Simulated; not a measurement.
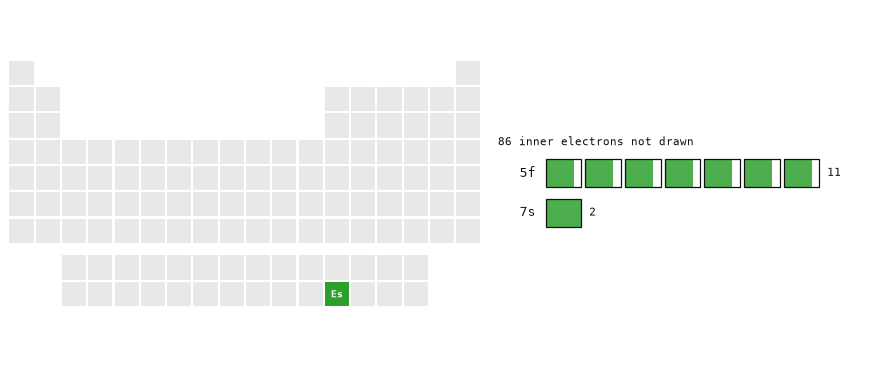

**Figure 1.** Left, the place of einsteinium in the periodic table; right, the outer shells as the input fills them: a box for each of the 2l + 1 orbitals, shaded by the share of the shell that is filled, with the electron count at the right.

# Run report: Es, atomic calculation

A free Es atom in the configuration [Rn] 5f11 7s2 (high spin). Computed at this level: scalar-relativistic Kohn-Sham, LDA (Slater exchange, Perdew-Wang correlation), spin-polarised, spherical densities, finite nucleus (the in-house radial solver).

**Input**
```
Z 99
configuration [Rn] 5f11 7s2
relativity scalar-relativistic
functional lda,pw
spin polarised
nucleus finite rms 5.8505 fm
c 137.035999084
mesh_end 400
max_iterations 67
```

Energies in input and log are in hartree, lengths in bohr (the nuclear radius in fm).

The run was one of a batch that the task file lists, launched with:
```bash
python <driver script> task.json out
```

**Log**
```
1s      1   1.0000       -5104.00656872
2s      1   1.0000        -982.30408754
2p      1   3.0000        -793.72637675
3s      1   1.0000        -253.69833559
3p      1   3.0000        -202.22307719
3d      1   5.0000        -162.39351227
4s      1   1.0000         -67.25253249
4p      1   3.0000         -50.48324175
4d      1   5.0000         -35.32705022
4f      1   7.0000         -19.89041609
5s      1   1.0000         -15.40271817
5p      1   3.0000         -10.02573743
5d      1   5.0000          -4.86187437
5f      1   7.0000          -0.19983558
6s      1   1.0000          -2.16378566
6p      1   3.0000          -0.92791599
7s      1   1.0000          -0.15687250
1s      2   1.0000       -5104.00658004
2s      2   1.0000        -982.30315690
2p      2   3.0000        -793.72547245
3s      2   1.0000        -253.68390599
3p      2   3.0000        -202.20794983
3d      2   5.0000        -162.38114692
4s      2   1.0000         -67.24188816
4p      2   3.0000         -50.47334051
4d      2   5.0000         -35.31612952
4f      2   7.0000         -19.87528099
5s      2   1.0000         -15.35793159
5p      2   3.0000          -9.97076114
5d      2   5.0000          -4.79958908
5f      2   4.0000          -0.14217116
6s      2   1.0000          -2.10998368
6p      2   3.0000          -0.89012414
7s      2   1.0000          -0.15204879
Etot -33778.335158639056
Ekin 41032.01068972856
Encl -86737.14371708705
Eh 12450.841171720258
Exc -524.0433030008178
err 4.114210071607094e-09
it 16
```

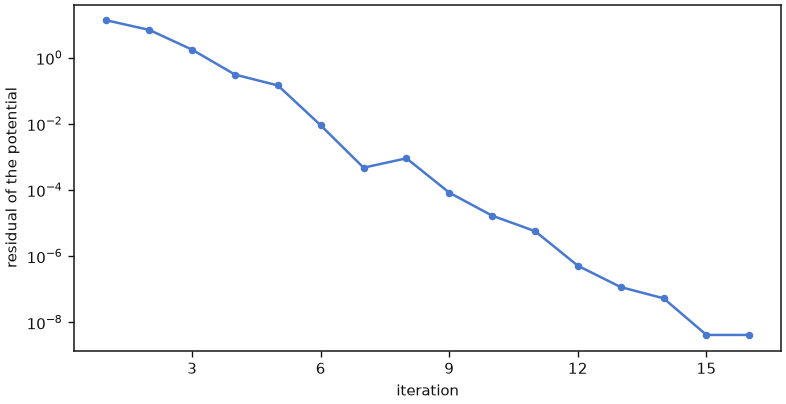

**Figure 2.** Convergence: residual of the potential against the iteration. The residual falls almost steadily, with no more than small rises or pauses. It goes from 13 to 4.1×10⁻⁹ in 16 steps.

**Outcome**

- outcome: converged
- total energy: −33778.3352 hartree
- kinetic energy: 41032.0107 hartree
- electron–nucleus energy: −86737.1437 hartree
- Hartree energy: 12450.8412 hartree
- exchange–correlation energy: −524.043303 hartree
- radius at density 0.001 e/bohr³: 5.02 bohr
- SCF iterations: 16
- hardware: 1 thread of Intel Xeon, 163 GiB of memory available, shared host

**What is odd here**

A numerical setting was moved from its usual value: mesh end rmax = 400. The program ran to the end, and its total energy equals that of the same run with the usual input (−33778.33516 hartree) within 10⁻⁵ hartree, so the oddity leaves no trace in it.

Time and hardware: of two timed runs behind this, the shorter took 0.27 s of wall time and the longer 0.29 s, on one thread of Intel Xeon 6975P-C. The machines were shared with other jobs.
